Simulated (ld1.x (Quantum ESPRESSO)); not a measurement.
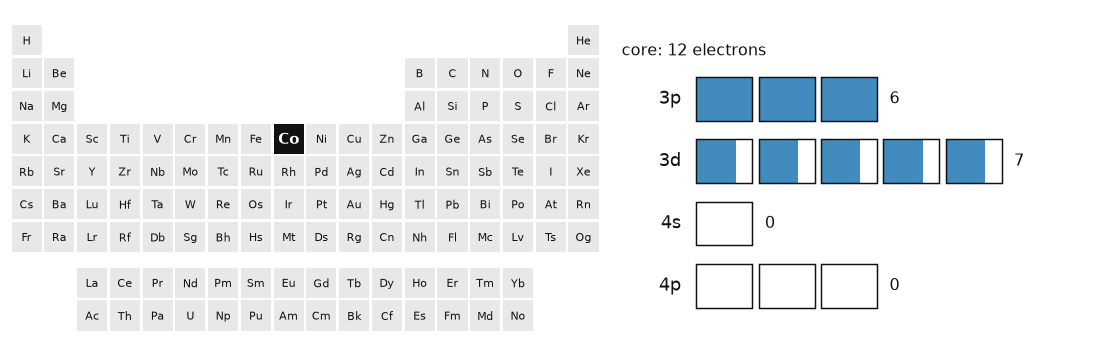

**Figure 1.** Left, the place of cobalt in the periodic table; right, the valence shells of the reference configuration: a box for each of the 2l + 1 orbitals, shaded by the share of the shell that is filled, with the electron count at the right.

# Co: pseudopotential generation (part 1 of 2)

- system: cobalt (Co, Z = 27), core [Ne] 3s2, reference valence 3p6 3d7 4s0 4p0 (an ion of charge +2), valence charge 15.
- method: ultrasoft potential, PBEsol, scalar-relativistic, made with ld1.x (Quantum ESPRESSO) 7.5

### The program's output
```
     Program LD1 v.7.5
     --------------------------- All-electron run ----------------------------

     Co
     scalar relativistic calculation

     atomic number is 27.00
     dft =PBESOL   lsd =0 sic =0 latt =0  beta=0.20 tr2=1.0E-14
     Exchange-correlation= PBESOL
                           (   1   4  10   8   0   0   0)
     mesh =1193 r(mesh) =  99.89935 a.u. xmin = -7.00 dx = 0.01250
     1 Ry =  13.60569312 eV, c = 137.03599908

     n l     nl                  e(Ry)          e(Ha)          e(eV)
     1 0     1S 1( 2.00)      -558.9395      -279.4698     -7604.7594
     2 0     2S 1( 2.00)       -67.3822       -33.6911      -916.7815
     2 1     2P 1( 6.00)       -57.9318       -28.9659      -788.2026
     3 0     3S 1( 2.00)        -8.9055        -4.4527      -121.1650
     3 1     3P 1( 6.00)        -6.2151        -3.1075       -84.5604
     3 2     3D 1( 7.00)        -1.9870        -0.9935       -27.0346
     4 0     4S 1( 0.00)        -1.5238        -0.7619       -20.7318
     4 1     4P 1( 0.00)        -1.0621        -0.5311       -14.4513

     final scf error:  3.0E-17 reached in  32 iterations

     Etot =   -2781.913434 Ry,   -1390.956717 Ha,  -37849.860475 eV

     Ekin =    2817.583823 Ry,    1408.791911 Ha,   38335.180838 eV
     Encl =   -6632.578270 Ry,   -3316.289135 Ha,  -90240.824557 eV
     Eh   =    1148.388924 Ry,     574.194462 Ha,   15624.627285 eV
     Exc  =    -115.307910 Ry,     -57.653955 Ha,   -1568.844040 eV

     normalization and overlap integrals

     s(1S/1S) =  1.000000  <r> =   0.0562  <r2> =    0.0043  r(max) =   0.0366
     s(2S/2S) =  1.000000  <r> =   0.2557  <r2> =    0.0772  r(max) =   0.2131
     s(2P/2P) =  1.000000  <r> =   0.2251  <r2> =    0.0622  r(max) =   0.1723
     s(3S/3S) =  1.000000  <r> =   0.7751  <r2> =    0.6940  r(max) =   0.6731
     s(3P/3P) =  1.000000  <r> =   0.8171  <r2> =    0.7878  r(max) =   0.6816
     s(3D/3D) =  1.000000  <r> =   1.0200  <r2> =    1.3542  r(max) =   0.6648
     s(4S/4S) =  1.000000  <r> =   2.4185  <r2> =    6.6457  r(max) =   2.0994
     s(4P/4P) =  1.000000  <r> =   2.9123  <r2> =    9.6775  r(max) =   2.5009

     ------------------------ End of All-electron run ------------------------

     --------------------- Generating US pseudopotential ---------------------

      Generating local potential from pseudized AE potential:
      Matching radius rcloc =   0.8000

      Local pseudo, rcloc= 0.802 Estimated cut-off energy=    37.63 Ry

      Computing core charge for nlcc:

       r > 0.75 : true rho core
       r < 0.75 : rho core = a sin(br)/r    a=   5.70  b=   3.10

      Integrated core pseudo-charge :   2.37

      Wfc   4S  rcut= 0.708  Using Troullier-Martins method
      Wfc-us  4S rcutus= 0.843  Estimated cut-off energy=    89.27 Ry

      Wfc   4S  rcut= 0.708  Using Troullier-Martins method
      Wfc-us  4S rcutus= 0.843  Estimated cut-off energy=   101.20 Ry

      Wfc   3P  rcut= 1.110  Using Troullier-Martins method
      Wfc-us  3P rcutus= 1.138  Estimated cut-off energy=    63.33 Ry

      Wfc   4P  rcut= 1.110  Using Troullier-Martins method
      Wfc-us  4P rcutus= 1.138  Estimated cut-off energy=   109.03 Ry

      Wfc   3D  rcut= 1.110  Using Troullier-Martins method
      Wfc-us  3D rcutus= 1.289  Estimated cut-off energy=    69.46 Ry

      Wfc   3D  rcut= 1.110  Using Troullier-Martins method
      Wfc-us  3D rcutus= 1.289  Estimated cut-off energy=    75.37 Ry

     ------------------- End of pseudopotential generation -------------------

     --------------------------- All-electron run ----------------------------

     Co
     scalar relativistic calculation

     atomic number is 27.00
     dft =PBESOL   lsd =0 sic =0 latt =0  beta=0.20 tr2=1.0E-14
     Exchange-correlation= PBESOL
                           (   1   4  10   8   0   0   0)
     mesh =1193 r(mesh) =  99.89935 a.u. xmin = -7.00 dx = 0.01250
     1 Ry =  13.60569312 eV, c = 137.03599908

     n l     nl                  e(Ry)          e(Ha)          e(eV)
     1 0     1S 1( 2.00)      -558.9395      -279.4698     -7604.7594
     2 0     2S 1( 2.00)       -67.3822       -33.6911      -916.7815
     2 1     2P 1( 6.00)       -57.9318       -28.9659      -788.2026
     3 0     3S 1( 2.00)        -8.9055        -4.4527      -121.1650
     3 1     3P 1( 6.00)        -6.2151        -3.1075       -84.5604
     3 2     3D 1( 7.00)        -1.9870        -0.9935       -27.0346
     4 0     4S 1( 0.00)        -1.5238        -0.7619       -20.7318
     4 1     4P 1( 0.00)        -1.0621        -0.5311       -14.4513

     final scf error:  3.0E-17 reached in  32 iterations

     Etot =   -2781.913434 Ry,   -1390.956717 Ha,  -37849.860475 eV

     Ekin =    2817.583823 Ry,    1408.791911 Ha,   38335.180838 eV
     Encl =   -6632.578270 Ry,   -3316.289135 Ha,  -90240.824557 eV
     Eh   =    1148.388924 Ry,     574.194462 Ha,   15624.627285 eV
     Exc  =    -115.307910 Ry,     -57.653955 Ha,   -1568.844040 eV

     normalization and overlap integrals

     s(1S/1S) =  1.000000  <r> =   0.0562  <r2> =    0.0043  r(max) =   0.0366
     s(2S/2S) =  1.000000  <r> =   0.2557  <r2> =    0.0772  r(max) =   0.2131
     s(2P/2P) =  1.000000  <r> =   0.2251  <r2> =    0.0622  r(max) =   0.1723
     s(3S/3S) =  1.000000  <r> =   0.7751  <r2> =    0.6940  r(max) =   0.6731
     s(3P/3P) =  1.000000  <r> =   0.8171  <r2> =    0.7878  r(max) =   0.6816
     s(3D/3D) =  1.000000  <r> =   1.0200  <r2> =    1.3542  r(max) =   0.6648
     s(4S/4S) =  1.000000  <r> =   2.4185  <r2> =    6.6457  r(max) =   2.0994
     s(4P/4P) =  1.000000  <r> =   2.9123  <r2> =    9.6775  r(max) =   2.5009

     ------------------------ End of All-electron run ------------------------

     Computing logarithmic derivative in   1.39855

       Warning: n=1, l=0 expected 0 nodes, found 1
       Setting wfc to zero for this iteration
       (This warning will only be printed once per wavefunction)

       Zero norm: self consistency problem; state:  3 (l=  0, j=0.0)
     Computing logarithmic derivative in   1.39855
     Computing the partial wave expansion
     R is outside the sphere for l=    0 j= 0.00
     R is outside the sphere for l=    0 j= 0.00
     R is outside the sphere for l=    1 j= 0.00
     R is outside the sphere for l=    1 j= 0.00
     R is outside the sphere for l=    2 j= 0.00
     R is outside the sphere for l=    2 j= 0.00

     ---------------------- Testing the pseudopotential ----------------------

     Co
     scalar relativistic calculation

     atomic number is 27.00   valence charge is 15.00
     dft =PBESOL   lsd =0 sic =0 latt =0  beta=0.20 tr2=1.0E-14
     mesh =1193 r(mesh) =  99.89935 xmin = -7.00 dx = 0.01250

     n l     nl             e AE (Ry)        e PS (Ry)    De AE-PS (Ry)
     2 1     3P   1( 6.00)       -6.21507       -6.21508        0.00001
     3 2     3D   1( 7.00)       -1.98701       -1.98701        0.00001
     1 0     4S   1( 0.00)       -1.52376       -1.52376        0.00000
     3 1     4P   1( 0.00)       -1.06215       -0.95570       -0.10645  !

     eps = 9.0E-15  iter =  5

     Etot =   -2781.913434 Ry,   -1390.956717 Ha,  -37849.860475 eV
     Etotps =  -215.859320 Ry,    -107.929660 Ha,   -2936.915669 eV

     Ekin =      87.060636 Ry,      43.530318 Ha,    1184.520291 eV
     Encl =    -506.104682 Ry,    -253.052341 Ha,   -6885.904985 eV
     Ehrt =     167.074500 Ry,      83.537250 Ha,    2273.164382 eV
     Ecxc =     -29.238161 Ry,     -14.619080 Ha,    -397.805439 eV
     (Ecc =      -3.067754 Ry,      -1.533877 Ha,     -41.738923 eV)
     Epseu=      65.348386 Ry,      32.674193 Ha,     889.110082 eV

     ---------------------- End of pseudopotential test ----------------------
```

### Output of the test run (extracts)
```
     ---------------------- Testing the pseudopotential ----------------------

     Co
     scalar relativistic calculation

     atomic number is 27.00   valence charge is 15.00
     dft =PBESOL   lsd =0 sic =0 latt =0  beta=0.20 tr2=1.0E-14
     mesh =1193 r(mesh) =  99.89935 xmin = -7.00 dx = 0.01250

     n l     nl             e AE (Ry)        e PS (Ry)    De AE-PS (Ry)
     2 1     3P   1( 6.00)       -6.21507       -6.21508        0.00001
     3 2     3D   1( 7.00)       -1.98701       -1.98701        0.00001
     1 0     4S   1( 0.00)       -1.52376       -1.52376        0.00000
     3 1     4P   1( 0.00)       -1.06215       -0.95570       -0.10645  !

     eps = 9.0E-15  iter =  5

     Etot =   -2781.913433 Ry,   -1390.956717 Ha,  -37849.860468 eV
     Etotps =  -215.859320 Ry,    -107.929660 Ha,   -2936.915669 eV

     Ekin =      87.060636 Ry,      43.530318 Ha,    1184.520291 eV
     Encl =    -506.104682 Ry,    -253.052341 Ha,   -6885.904985 eV
     Ehrt =     167.074500 Ry,      83.537250 Ha,    2273.164382 eV
     Ecxc =     -29.238161 Ry,     -14.619080 Ha,    -397.805439 eV
     (Ecc =      -3.067754 Ry,      -1.533877 Ha,     -41.738923 eV)
     Epseu=      65.348386 Ry,      32.674193 Ha,     889.110082 eV

     ---------------------- End of pseudopotential test ----------------------

     ---------------------- Testing the pseudopotential ----------------------

     Co
     scalar relativistic calculation

     atomic number is 27.00   valence charge is 15.00
     dft =PBESOL   lsd =0 sic =0 latt =0  beta=0.20 tr2=1.0E-14
     mesh =1193 r(mesh) =  99.89935 xmin = -7.00 dx = 0.01250

     n l     nl             e AE (Ry)        e PS (Ry)    De AE-PS (Ry)
     2 1     3P   1( 6.00)       -4.81492       -6.21508        1.40017  !
     3 2     3D   1( 7.00)       -0.60486       -1.98701        1.38215  !
     1 0     4S   1( 2.00)       -0.40343       -0.40343        0.00000
     3 1     4P   1( 0.00)       -0.09167       -0.11917        0.02750  !

     eps = 8.1E-15  iter = 54

     Etot =   -2783.805460 Ry,   -1391.902730 Ha,  -37875.602796 eV
     Etotps =  -216.666179 Ry,    -108.333090 Ha,   -2947.893542 eV
     dEtot_ae =      -1.892026 Ry
     dEtot_ps =      -0.806859 Ry,   Delta E=      -1.085168 Ry

     Ekin =      86.253777 Ry,      43.126889 Ha,    1173.542426 eV
     Encl =    -506.104679 Ry,    -253.052340 Ha,   -6885.904957 eV
     Ehrt =     167.074499 Ry,      83.537250 Ha,    2273.164368 eV
     Ecxc =     -29.238160 Ry,     -14.619080 Ha,    -397.805437 eV
     (Ecc =      -3.067754 Ry,      -1.533877 Ha,     -41.738923 eV)
     Epseu=      65.348384 Ry,      32.674192 Ha,     889.110058 eV

     ---------------------- End of pseudopotential test ----------------------

     ---------------------- Testing the pseudopotential ----------------------

     Co
     scalar relativistic calculation

     atomic number is 27.00   valence charge is 15.00
     dft =PBESOL   lsd =0 sic =0 latt =0  beta=0.20 tr2=1.0E-14
     mesh =1193 r(mesh) =  99.89935 xmin = -7.00 dx = 0.01250

     n l     nl             e AE (Ry)        e PS (Ry)    De AE-PS (Ry)
     2 1     3P   1( 6.00)       -5.46461       -6.21508        0.75047  !
     3 2     3D   1( 7.00)       -1.24860       -1.98701        0.73842  !
     1 0     4S   1( 1.00)       -0.93769       -0.93769        0.00000
     3 1     4P   1( 0.00)       -0.54515       -0.39904       -0.14611  !

     eps = 3.3E-15  iter = 38

     Etot =   -2783.140642 Ry,   -1391.570321 Ha,  -37866.557492 eV
     Etotps =  -216.797006 Ry,    -108.398503 Ha,   -2949.673534 eV
     dEtot_ae =      -1.227209 Ry
     dEtot_ps =      -0.937686 Ry,   Delta E=      -0.289523 Ry

     Ekin =      86.122950 Ry,      43.061475 Ha,    1171.762427 eV
     Encl =    -506.104681 Ry,    -253.052340 Ha,   -6885.904975 eV
     Ehrt =     167.074500 Ry,      83.537250 Ha,    2273.164376 eV
     Ecxc =     -29.238160 Ry,     -14.619080 Ha,    -397.805439 eV
     (Ecc =      -3.067754 Ry,      -1.533877 Ha,     -41.738923 eV)
     Epseu=      65.348385 Ry,      32.674193 Ha,     889.110077 eV

     ---------------------- End of pseudopotential test ----------------------

     ---------------------- Testing the pseudopotential ----------------------

     Co
     scalar relativistic calculation

     atomic number is 27.00   valence charge is 15.00
     dft =PBESOL   lsd =0 sic =0 latt =0  beta=0.20 tr2=1.0E-14
     mesh =1193 r(mesh) =  99.89935 xmin = -7.00 dx = 0.01250

     n l     nl             e AE (Ry)        e PS (Ry)    De AE-PS (Ry)
     2 1     3P   1( 6.00)       -7.61363       -7.55524       -0.05839  !
     3 2     3D   1( 6.00)       -3.31702       -3.26380       -0.05322  !
     1 0     4S   1( 0.00)       -2.36080       -2.36080        0.00000
     3 1     4P   1( 0.00)       -1.80280       -1.64970       -0.15310  !

     eps = 5.8E-15  iter =170

     Etot =   -2779.279464 Ry,   -1389.639732 Ha,  -37814.023495 eV
     Etotps =  -213.238645 Ry,    -106.619322 Ha,   -2901.259559 eV
     dEtot_ae =       2.633969 Ry
     dEtot_ps =       2.620676 Ry,   Delta E=       0.013293 Ry

     Ekin =      72.956090 Ry,      36.478045 Ha,     992.618172 eV
     Encl =    -487.536474 Ry,    -243.768237 Ha,   -6633.271645 eV
     Ehrt =     150.373976 Ry,      75.186988 Ha,    2045.942176 eV
     Ecxc =     -28.053151 Ry,     -14.026576 Ha,    -381.682568 eV
     (Ecc =      -3.067754 Ry,      -1.533877 Ha,     -41.738923 eV)
     Epseu=      79.020914 Ry,      39.510457 Ha,    1075.134306 eV

     ---------------------- End of pseudopotential test ----------------------

     ---------------------- Testing the pseudopotential ----------------------

     Co
     scalar relativistic calculation

     atomic number is 27.00   valence charge is 15.00
     dft =PBESOL   lsd =0 sic =0 latt =0  beta=0.20 tr2=1.0E-14
     mesh =1193 r(mesh) =  99.89935 xmin = -7.00 dx = 0.01250

     n l     nl             e AE (Ry)        e PS (Ry)    De AE-PS (Ry)
     2 1     3P   1( 6.00)       -5.94745      -10.10097        4.15352  !
     3 2     3D   1( 6.00)       -1.67709       -0.94662       -0.73047  !
     1 0     4S   1( 2.00)       -1.06994       -1.06994        0.00000
     3 1     4P   1( 0.00)       -0.63440       -0.63440        0.00000

     eps = 6.5E-15  iter = 81

     Etot =   -2782.687489 Ry,   -1391.343744 Ha,  -37860.392029 eV
     Etotps =   -71.493208 Ry,     -35.746604 Ha,    -972.714649 eV
     dEtot_ae =      -0.774055 Ry
     dEtot_ps =     144.366112 Ry,   Delta E=    -145.140168 Ry

     Ekin =     -68.425454 Ry,     -34.212727 Ha,    -930.975726 eV
     Encl =       0.000000 Ry,       0.000000 Ha,       0.000000 eV
     Ehrt =       0.000000 Ry,       0.000000 Ha,       0.000000 eV
     Ecxc =      -3.067754 Ry,      -1.533877 Ha,     -41.738923 eV
     (Ecc =      -3.067754 Ry,      -1.533877 Ha,     -41.738923 eV)

     ---------------------- End of pseudopotential test ----------------------
```

(Continued in part 2.) Outcome of the run: generated, with a ghost state; the Bessel test doesn't meet the 3p level; ld1.x warns of wrong node counts.

The calculation behind this needed 7.2 s (wall time) on one thread (processor not recorded).
